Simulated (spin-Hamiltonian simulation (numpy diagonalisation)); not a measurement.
# Energy levels of Mn⁴⁺ in a magnetic field

Levels of a spin Hamiltonian for Mn⁴⁺ with the field along z. Spin S = 3/2; g = 1.9997; D = −303 MHz; E = −30.3 MHz.

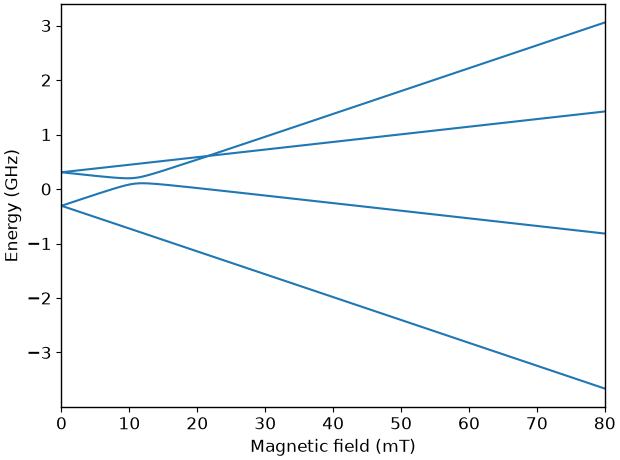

The diagram has 4 levels: 2S + 1 = 4 for the electron spin; the nucleus is left out. At zero field they fall into two groups, 615 MHz apart. The splitting is the zero-field splitting of the electron spin. Levels 2 and 3, counted from below, come closest at 10.8 mT, where 105 MHz still part them. Levels 3 and 4, counted from below, cross at 21.5 mT.

Values given without a source come from calculations.
